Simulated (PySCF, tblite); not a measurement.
**C5H9GeNO: geometry, infrared bands and NMR shifts**

What infrared bands and NMR shifts should C5H9GeNO (`C=CC[C@H](C#N)[O][GeH3]`) show?

Computed with tblite 0.8.0 and PySCF 2.14.0, with density-fitted response routines of our own, on a single molecule in the gas phase. Atoms are numbered from 0 throughout.

### 1 The molecule as given

17 atoms, charge 0, multiplicity 1; geometry from: force field or distance geometry start.

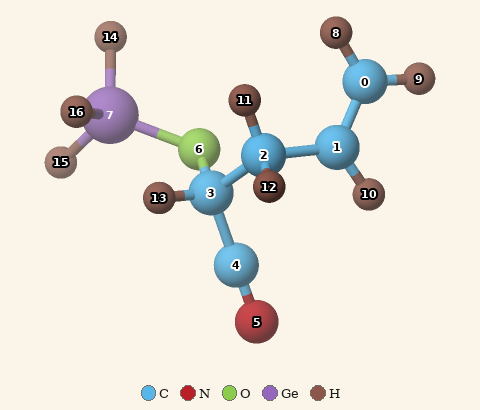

As it starts; carbon blue, nitrogen red, oxygen green, germanium purple, hydrogen brown, atoms numbered; sticks join atoms by distance.

### 2 Optimising the geometry with GFN2-xTB

What the job is given:

```
{"job": {"kind": "relax", "xc": "GFN2-xTB", "basis": "xTB"}, "charge": 0, "multiplicity": 1}
C     -2.409300     0.951900     0.735800
C     -1.905100     0.043800    -0.108100
C     -0.659900     0.348900    -0.883600
C      0.463900    -0.590600    -0.585000
C      0.094900    -1.978500    -0.875000
N     -0.207300    -3.060700    -1.107600
O      0.843000    -0.400400     0.722700
Ge     2.485700     0.230800     0.964200
H     -1.951700     1.937200     0.859800
H     -3.320500     0.671200     1.290600
H     -2.409800    -0.932500    -0.179800
H     -0.381500     1.392300    -0.640800
H     -0.906700     0.297500    -1.966700
H      1.319300    -0.303200    -1.240000
H      2.530100     1.224700     2.144800
H      3.549200    -0.866300     1.168100
H      2.858900     1.045900    -0.309200
```

The run is started by

```console
OMP_NUM_THREADS=1 python probes_run.py task.json out
```

The driver reads the jobs from task.json and runs them one after another.

The log of the run:

```text
step      E/eV     max force
  0    -656.55595    2.041
  1    -656.69362    1.410
  2    -656.71407    3.255
  3    -656.77729    0.958
  4    -656.80362    0.809
  5    -656.82308    0.372
  6    -656.84558    0.258
  7    -656.85246    0.271
  8    -656.86346    0.187
  9    -656.86937    0.179
 10    -656.87425    0.179
 11    -656.87756    0.154
 12    -656.88174    0.160
 13    -656.88692    0.179
 14    -656.89269    0.228
 15    -656.89787    0.176
 16    -656.90232    0.153
 17    -656.90654    0.183
 18    -656.91079    0.187
 19    -656.91388    0.117
 20    -656.91557    0.088
 21    -656.91677    0.104
 22    -656.91816    0.116
 23    -656.91975    0.130
 24    -656.92116    0.098
 25    -656.92219    0.087
 26    -656.92305    0.076
 27    -656.92409    0.098
 28    -656.92530    0.112
 29    -656.92637    0.090
 30    -656.92720    0.068
 31    -656.92800    0.066
 32    -656.92877    0.077
 33    -656.92935    0.061
 34    -656.92971    0.052
 35    -656.93002    0.049
 36    -656.93045    0.068
 37    -656.93101    0.076
 38    -656.93155    0.070
 39    -656.93198    0.052
 40    -656.93238    0.077
 41    -656.93290    0.112
 42    -656.93358    0.112
 43    -656.93435    0.068
 44    -656.93514    0.066
 45    -656.93602    0.084
 46    -656.93710    0.131
 47    -656.93828    0.124
 48    -656.93933    0.082
 49    -656.94023    0.081
 50    -656.94116    0.085
 51    -656.94216    0.091
 52    -656.94311    0.110
 53    -656.94392    0.076
 54    -656.94465    0.065
 55    -656.94523    0.059
 56    -656.94569    0.065
 57    -656.94611    0.052
 58    -656.94654    0.059
 59    -656.94705    0.070
 60    -656.94760    0.066
 61    -656.94811    0.058
 62    -656.94861    0.076
 63    -656.94923    0.081
 64    -656.94993    0.084
 65    -656.95052    0.060
 66    -656.95093    0.040
 67    -656.95125    0.046
 68    -656.95160    0.048
 69    -656.95196    0.043
 70    -656.95226    0.049
 71    -656.95246    0.033
 72    -656.95263    0.031
 73    -656.95278    0.036
 74    -656.95290    0.030
 75    -656.95300    0.035
 76    -656.95307    0.024
 77    -656.95312    0.015
 78    -656.95315    0.023
 79    -656.95317    0.017
 80    -656.95320    0.016
 81    -656.95322    0.016
 82    -656.95325    0.017
 83    -656.95327    0.021
 84    -656.95330    0.015
 85    -656.95334    0.017
 86    -656.95339    0.017
 87    -656.95344    0.022
 88    -656.95350    0.024
 89    -656.95356    0.022
 90    -656.95364    0.034
 91    -656.95375    0.038
 92    -656.95388    0.042
 93    -656.95403    0.042
 94    -656.95422    0.045
 95    -656.95449    0.049
 96    -656.95490    0.058
 97    -656.95544    0.065
 98    -656.95607    0.073
 99    -656.95667    0.074
100    -656.95729    0.129
101    -656.95833    0.093
102    -656.95982    0.266
103    -656.96093    0.138
104    -656.96200    0.078
105    -656.96323    0.124
106    -656.96423    0.194
107    -656.96520    0.080
108    -656.96596    0.073
109    -656.96651    0.057
110    -656.96687    0.061
111    -656.96736    0.065
112    -656.96782    0.097
113    -656.96825    0.054
114    -656.96867    0.052
115    -656.96911    0.066
116    -656.96944    0.051
117    -656.96974    0.054
118    -656.96992    0.065
119    -656.97029    0.084
120    -656.97065    0.057
121    -656.97144    0.065
122    -656.97172    0.054
123    -656.97212    0.060
124    -656.97238    0.044
125    -656.97263    0.059
126    -656.97290    0.087
127    -656.97310    0.036
128    -656.97323    0.026
129    -656.97331    0.020
130    -656.97342    0.024
131    -656.97353    0.026
132    -656.97360    0.044
133    -656.97369    0.030
134    -656.97383    0.029
135    -656.97405    0.038
136    -656.97435    0.044
137    -656.97469    0.046
138    -656.97499    0.044
139    -656.97518    0.025
140    -656.97531    0.025
141    -656.97543    0.028
142    -656.97559    0.028
143    -656.97582    0.040
144    -656.97613    0.049
145    -656.97653    0.051
146    -656.97701    0.064
147    -656.97763    0.081
148    -656.97846    0.062
149    -656.97951    0.070
150    -656.98044    0.070
151    -656.98131    0.108
152    -656.98239    0.096
153    -656.98285    0.126
154    -656.98257    0.204
155    -656.98429    0.147
156    -656.98509    0.057
157    -656.98551    0.067
158    -656.98592    0.065
159    -656.98632    0.059
160    -656.98679    0.032
161    -656.98704    0.057
162    -656.98725    0.064
163    -656.98735    0.038
164    -656.98748    0.026
165    -656.98755    0.017
166    -656.98762    0.015
167    -656.98768    0.022
168    -656.98776    0.041
169    -656.98787    0.050
170    -656.98799    0.049
171    -656.98814    0.049
172    -656.98835    0.042
173    -656.98841    0.086
174    -656.98873    0.050
175    -656.98886    0.099
176    -656.98917    0.029
177    -656.98942    0.076
178    -656.98971    0.049
179    -656.99052    0.052
180    -656.98995    0.177
181    -656.99084    0.358
182    -656.99137    0.152
183    -656.99272    0.055
184    -656.99274    0.161
185    -656.99431    0.143
186    -656.99551    0.092
187    -656.99876    0.161
188    -657.00173    0.321
189    -657.00582    0.253
190    -657.01503    0.298
191    -657.01314    0.336
192    -657.01840    0.405
193    -657.02326    0.412
194    -657.02985    0.187
195    -657.03322    0.250
196    -657.03861    0.189
197    -657.04550    0.143
198    -657.04741    0.227
199    -657.04878    0.185
200    -657.05275    0.097
201    -657.05450    0.072
202    -657.05688    0.134
203    -657.05788    0.069
204    -657.05845    0.054
205    -657.05902    0.040
206    -657.05940    0.052
207    -657.05955    0.040
208    -657.05967    0.029
209    -657.05974    0.017
210    -657.05981    0.020
211    -657.05986    0.024
212    -657.05993    0.020
213    -657.05999    0.022
214    -657.06005    0.014
215    -657.06008    0.009
```

The steps of the relaxation: (not every step is listed)

```tsv
step	energy from step 0 (eV)	largest force (eV/Å)
0	0.0000	2.0412
1	-0.1377	1.4102
2	-0.1581	3.2549
3	-0.2213	0.9584
4	-0.2477	0.8088
5	-0.2671	0.3717
6	-0.2896	0.2582
7	-0.2965	0.2708
8	-0.3075	0.1869
28	-0.3693	0.1117
48	-0.3834	0.0823
68	-0.3956	0.0482
88	-0.3975	0.0235
108	-0.4100	0.0728
128	-0.4173	0.0263
148	-0.4225	0.0616
168	-0.4318	0.0414
188	-0.4458	0.3212
208	-0.5037	0.0293
210	-0.5039	0.0197
211	-0.5039	0.0236
212	-0.5040	0.0203
213	-0.5040	0.0218
214	-0.5041	0.0142
215	-0.5041	0.0094
```

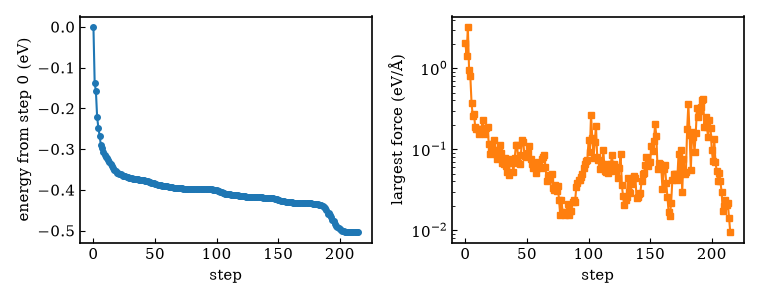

Energy and largest force along the relaxation.

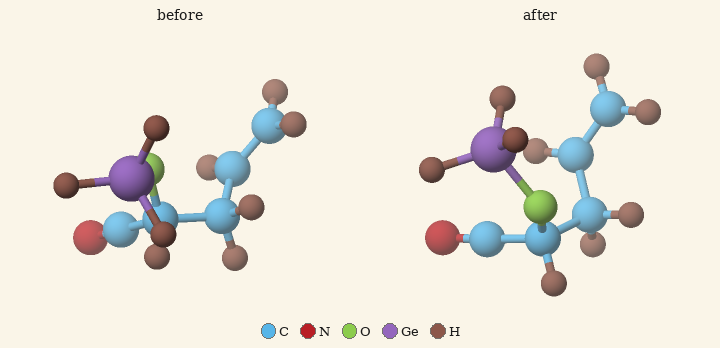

Before and after, at one scale.

Close pairs (by a distance rule), those that changed most:

```tsv
bond	before (Å)	after (Å)	change (Å)
Ge7–H16	1.557	1.500	-0.057
Ge7–H14	1.544	1.488	-0.056
C2–C3	1.495	1.545	+0.050
Ge7–H15	1.542	1.499	-0.043
C3–O6	1.375	1.408	+0.033
C0–H9	1.103	1.077	-0.026
C0–C1	1.338	1.320	-0.018
C2–H12	1.112	1.094	-0.018
```

The end geometry stands in the next job.

### 3 Vibrational analysis with GFN2-xTB

What the job is given:

```
{"job": {"kind": "ir", "xc": "GFN2-xTB", "basis": "xTB"}, "charge": 0, "multiplicity": 1}
C     -1.989689     0.718497     1.039335
C     -1.494375    -0.088346     0.119278
C     -0.888344     0.379269    -1.165047
C      0.599823    -0.021772    -1.268491
C      0.725905    -1.462084    -1.179436
N      0.845815    -2.592722    -1.055250
O      1.390673     0.631275    -0.304274
Ge     1.912941     0.026720     1.267122
H     -1.996225     1.788708     0.909723
H     -2.421010     0.343608     1.951832
H     -1.500104    -1.162572     0.262558
H     -0.947298     1.466358    -1.236491
H     -1.417618    -0.065842    -2.012641
H      0.981489     0.289638    -2.254586
H      2.705875     1.216708     1.679069
H      0.735834    -0.250017     2.152890
H      2.749310    -1.205396     1.084500
```

The log of the run:

```text
mode    cm-1     km/mol
  1      -6.9      1.49
  2      64.5      1.78
  3      65.6      0.32
  4      99.7      7.46
  5     116.1      0.51
  6     157.7      5.27
  7     230.3      1.73
  8     271.5      0.28
  9     369.2     19.16
 10     413.1      2.35
 11     484.8     75.28
 12     548.5      5.17
 13     566.9     38.85
 14     581.0     73.48
 15     652.2     84.73
 16     719.4     39.21
 17     757.8    211.51
 18     793.5    167.76
 19     822.1    143.36
 20     847.5      3.49
 21     894.6      2.69
 22     916.1     26.10
 23     949.2      2.35
 24    1018.7     29.47
 25    1049.1     72.95
 26    1057.2      7.16
 27    1116.3     40.68
 28    1202.6      8.24
 29    1219.1      1.59
 30    1274.3     10.91
 31    1279.0      1.93
 32    1315.4      0.59
 33    1409.8      0.64
 34    1450.3      2.76
 35    1714.7      7.81
 36    1957.8     76.78
 37    2020.8    469.88
 38    2103.9    378.22
 39    2397.0    126.58
 40    2844.3     36.46
 41    2954.8     29.01
 42    2997.0     14.58
 43    3045.7     29.92
 44    3097.9     16.01
 45    3127.9     34.53
```

Which atoms move in the most intense modes:

```tsv
cm⁻¹	km/mol	atoms
652	84.7	H14 20 %, O6 20 %, C4 17 %
758	211.5	H14 41 %, H15 29 %, H16 22 %
794	167.8	H14 59 %, H16 23 %, H15 16 %
822	143.4	H16 49 %, H15 45 %
1958	76.8	H16 51 %, H15 40 %
2021	469.9	H15 54 %, H16 44 %
2104	378.2	H14 89 %
2397	126.6	C4 59 %, N5 40 %
```

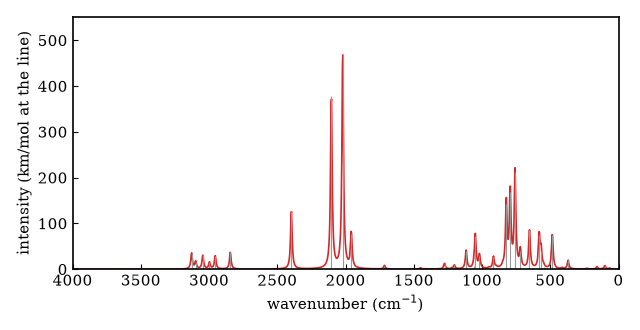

The infrared spectrum from these modes, unscaled. Lines are broadened to a width of 14 cm⁻¹ (Lorentzian).

### 4 Shielding tensors: PBE0/pcSseg-1

The job, as its differences from that of step 3:

```diff
@@ -1,2 +1,2 @@
-{"job": {"kind": "ir", "xc": "GFN2-xTB", "basis": "xTB"}, "charge": 0, "multiplicity": 1}
+{"job": {"kind": "nmr", "xc": "PBE0", "basis": "pcSseg-1"}, "charge": 0, "multiplicity": 1}
 C     -1.989689     0.718497     1.039335
```

With the program's defaults for keys left out, this is: GIAO PBE0/pcSseg-1 NMR shielding, non-relativistic, gas phase.

The log of the run:

```text
coarse grid: 65864 points
cycle   1  E = -2401.8092816240  dE =  3.955e-01  |g| = 1.159e+00  |ddm| = 3.835e+00
cycle   2  E = -2401.5033351849  dE =  3.059e-01  |g| = 1.689e+00  |ddm| = 1.910e+00
cycle   3  E = -2401.9493213337  dE = -4.460e-01  |g| = 3.549e-01  |ddm| = 1.452e+00
cycle   4  E = -2401.9708903906  dE = -2.157e-02  |g| = 1.184e-01  |ddm| = 2.740e-01
cycle   5  E = -2401.9727677735  dE = -1.877e-03  |g| = 6.291e-02  |ddm| = 1.136e-01
cycle   6  E = -2401.9735437991  dE = -7.760e-04  |g| = 4.939e-03  |ddm| = 4.698e-02
cycle   7  E = -2401.9735469407  dE = -3.142e-06  |g| = 1.727e-03  |ddm| = 4.971e-03
final grid: 139632 points
cycle   8  E = -2401.9735838427  dE =  5.523e-07  |g| = 2.349e-03  |ddm| = 3.669e-03
cycle   9  E = -2401.9735816580  dE =  2.185e-06  |g| = 3.772e-03  |ddm| = 4.362e-03
cycle  10  E = -2401.9735851782  dE = -3.520e-06  |g| = 3.331e-04  |ddm| = 2.826e-03
cycle  11  E = -2401.9735852063  dE = -2.806e-08  |g| = 3.451e-05  |ddm| = 3.490e-04
cycle  12  E = -2401.9735852065  dE = -2.233e-10  |g| = 1.385e-05  |ddm| = 3.438e-05
converged SCF energy = -2401.9735852065

GIAO shielding tensors (ppm)
atom      isotropic    diamagn.    paramagn.     s11        s22        s33       span
  0 C       56.681     254.155    -197.474    -60.699     72.188    158.553    219.252
  1 C       43.739     258.920    -215.182    -78.267     46.488    162.995    241.261
  2 C      139.162     248.239    -109.077    129.154    137.838    150.494     21.339
  3 C      122.347     244.111    -121.764     99.460    112.396    155.184     55.724
  4 C       63.407     264.880    -201.473    -52.636    -49.963    292.819    345.455
  5 N      -45.768     340.320    -386.088   -205.763   -194.061    262.518    468.281
  6 O      316.023     403.646     -87.624    260.655    313.907    373.505    112.850
  7 Ge    1403.958    2757.369   -1353.412   1266.257   1323.169   1622.447    356.190
  8 H       25.919      31.474      -5.555     21.769     25.867     30.122      8.353
  9 H       26.071      30.254      -4.183     22.486     25.562     30.164      7.678
 10 H       25.053      33.583      -8.530     21.788     24.804     28.567      6.779
 11 H       29.101      31.638      -2.537     26.245     27.782     33.276      7.031
 12 H       29.153      30.000      -0.847     25.702     27.012     34.744      9.042
 13 H       26.803      28.137      -1.334     23.384     24.949     32.076      8.691
 14 H       27.073      29.363      -2.290     20.043     22.558     38.618     18.575
 15 H       26.383      30.784      -4.401     18.190     24.664     36.296     18.106
 16 H       26.551      29.513      -2.962     19.992     22.750     36.912     16.920
```

It took 53 s on 1 thread of Arm Neoverse V1, shared host; peak memory 1 GiB.

The references, computed at this level on geometries of the same kind, shield at (ppm): ¹H TMS 31.72, ¹³C TMS 186.9, ¹⁵N NH3 267.7, ¹⁷O H2O 336.1, ⁷³Ge GeMe4 1331. Their shielding less the atom's gives the shift. The references are single molecules in the gas phase, so shifts against H2O, NH3, PH3, H3PO4 or CFCl3 are not on the usual liquid scales and can be off by tens of ppm. Atoms listed in one row are averaged.

```tsv
atoms	environment	σ (ppm)	δ (ppm)
C1	alkene CH	43.7	143.2
C0	terminal =CH2 carbon	56.7	130.2
C4	nitrile carbon	63.4	123.5
C3	sp3 CH bonded to O, α to a nitrile	122.3	64.6
C2	allylic sp3 CH2	139.2	47.8
H10	hydrogen on an alkene CH	25.05	6.66
H8	hydrogen on a terminal =CH2 carbon	25.92	5.80
H9	hydrogen on a terminal =CH2 carbon	26.07	5.65
H14, H15, H16	hydrogen on a germanium bonded to O	26.67	5.05
H13	hydrogen on an sp3 CH bonded to O, α to a nitrile	26.80	4.91
H11	hydrogen on an allylic sp3 CH2	29.10	2.62
H12	hydrogen on an allylic sp3 CH2	29.15	2.56
N5	nitrile nitrogen	-45.8	313.5
O6	oxygen bonded to C, Ge	316.0	20.1
Ge7	germanium bonded to O, 3 H	1404	-73
```

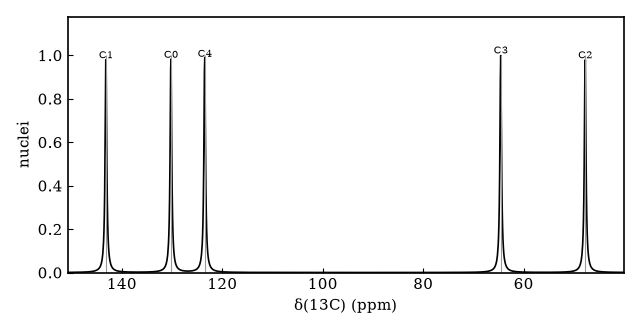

¹³C lines at the computed shifts, without couplings. Lines are broadened to a width of 0.38 ppm (Lorentzian).

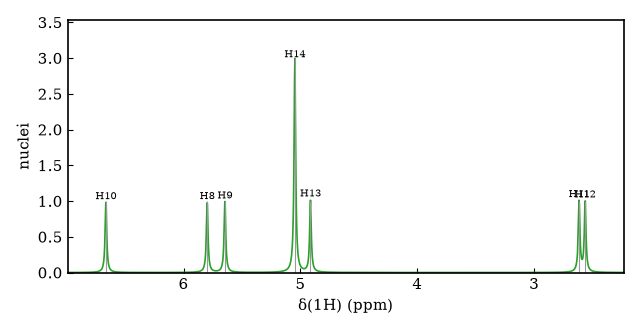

¹H lines at the computed shifts, without couplings. Lines are broadened to a width of 0.02 ppm (Lorentzian).

The run also stored atomic charges by several schemes (e):

```tsv
atoms	Mulliken	IAO	Hirshfeld	ESP fit
C0	-0.12	-0.31	-0.09	-0.50
C1	-0.29	-0.14	-0.04	-0.04
C2	-0.12	-0.27	-0.07	-0.22
C3	0.14	0.07	0.07	0.11
C4	0.04	0.11	0.08	0.35
N5	-0.24	-0.23	-0.21	-0.45
O6	-0.71	-0.61	-0.24	-0.40
Ge7	0.53	0.73	0.38	0.40
```

Mulliken charges:

C0 -0.12; C1 -0.29; C2 -0.12; C3 0.14; C4 0.04; N5 -0.24; O6 -0.71; Ge7 0.53; H8 0.11; H9 0.12; H10 0.13; H11 0.14; H12 0.15; H13 0.16; H14 -0.01; H15 -0.02; H16 0.00

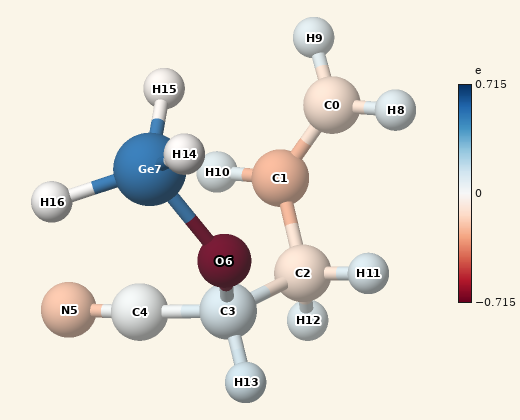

Mulliken charges, as colours on the atoms.

Mayer bond orders: C0–C1 1.99, C1–C2 1.01, C2–C3 1.00, C3–C4 0.96, C4–N5 3.00, C3–O6 0.91, O6–Ge7 0.76.

The fields below are evaluated on a grid from the run's orbitals.

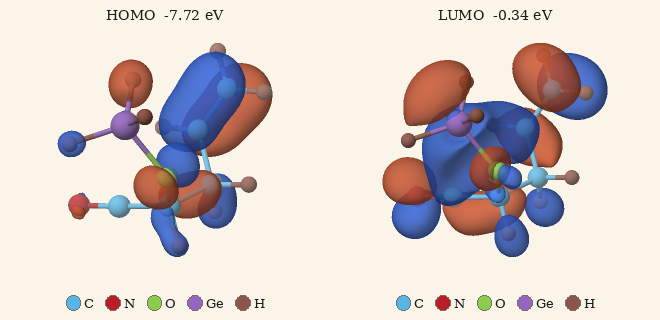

Frontier orbitals at PBE0/pcSseg-1; each surface holds 70 % of the orbital's density, blue and red mark the sign.

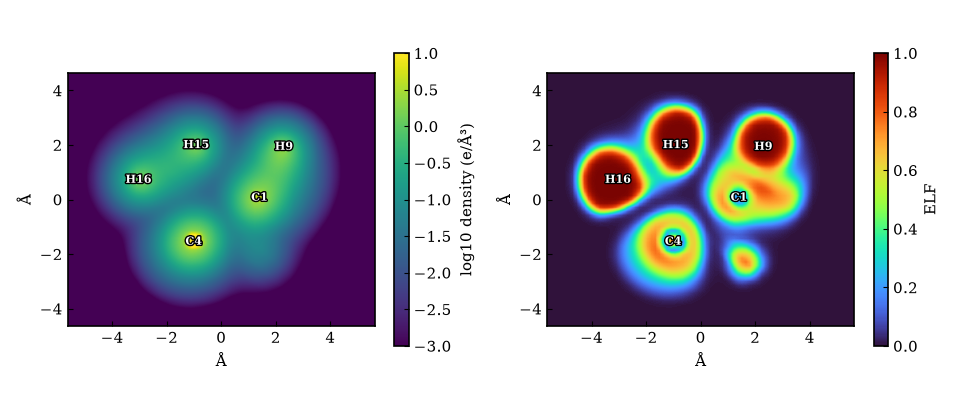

Density (left) and ELF (right) in a plane through or near 5 of the atoms.

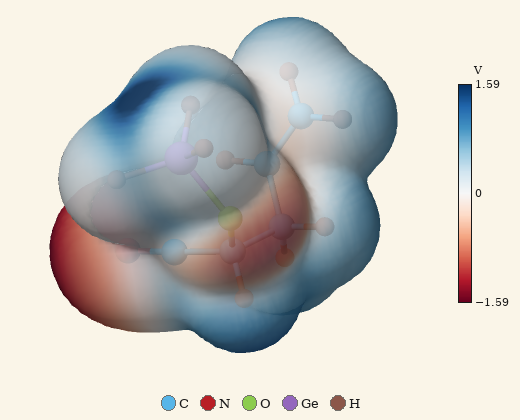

The potential that a unit positive charge feels on the 0.002 e/bohr³ surface, from -1.59 V near N5 to 1.34 V near H16.

### 5 Outcome

| quantity | value |
| --- | --- |
| strongest single infrared mode (GFN2-xTB) | 2021 cm⁻¹, 470 km/mol |
| zero-point energy (GFN2-xTB) | 75.7 kcal/mol |
| ¹³C shifts against TMS (PBE0/pcSseg-1) | 143.2, 130.2, 123.5, 64.6, 47.8 ppm |
| ¹H shifts against TMS (PBE0/pcSseg-1, means over atoms taken as alike) | 6.66, 5.80, 5.65, 5.05, 4.91, 2.62, 2.56 ppm |
| ¹⁵N shifts against NH3 (PBE0/pcSseg-1) | 313.5 ppm |
| ¹⁷O shifts against H2O (PBE0/pcSseg-1) | 20.1 ppm |
| ⁷³Ge shifts against GeMe4 (PBE0/pcSseg-1) | -73 ppm |
| surface potential, least and greatest | -1.59 V and 1.34 V |

What this shows: The optimisation took 215 steps and gained 0.504 eV; among the close pairs (by a distance rule), Ge7–H16 changed most, from 1.557 to 1.500 Å. The lowest mode is slightly imaginary (7i cm⁻¹), a soft motion within the noise of the Hessian, so the minimum is not strictly shown. The strongest single mode, at 2021 cm⁻¹, moves mainly H15 and H16. GFN2-xTB is a fitted tight-binding method: band positions and strengths are rough. Its intensities can rank the bands wrongly. The most deshielded carbon is C1 (alkene CH), at 143.2 ppm: as expected for a trigonal carbon in a double bond. H10 (hydrogen on an alkene CH) lies farthest downfield among hydrogen, at 6.66 ppm; olefinic region. At PBE0/pcSseg-1: Shielding is most anisotropic at N5 (span 468 ppm, paramagnetic term -386 ppm). By nearest atom (PBE0/pcSseg-1), the HOMO sits on C0, C1 about 25 % each; O6 13 % and the LUMO on C0, C1 about 14 % each; N5 11 %. Spin-orbit coupling is left out, which matters for shieldings and couplings at and beside the heavy atoms.
